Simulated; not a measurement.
# Cs on Co(0001): the work function

The potential energy of an electron, averaged over planes parallel to the surface, for a clean slab of Co(0001) and one with Cs on its upper face (PBE). Zero is each slab's Fermi level.

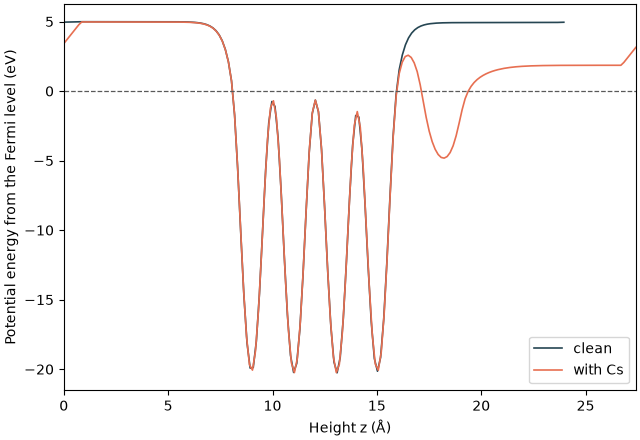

There is one Cs atom to 21.8 Å² of surface. Cs lowers the work function of the covered face from 4.93 to 1.85 eV; the bare lower face of the same slab stays at 4.97 eV. A drop means that the layer carries a dipole with its positive end outwards, of 0.37 e Å for each adsorbate. The slopes at the cell's edges are the counter-step of the dipole correction.

Values given without a source come from calculations.

Measured cost of the runs behind these results (PBE, spin-polarised, cutoff 420 eV), all on 4 threads of Arm Neoverse V1, shared host:

| run | formula | atoms | k-mesh | wall time |
| --- | --- | --- | --- | --- |
| relaxation of atoms | Co | 4 | 12×12×1 | 35 s |
| relaxation of atoms and DOS | CsCo16 | 17 | 6×6×1 | 7.6 min |
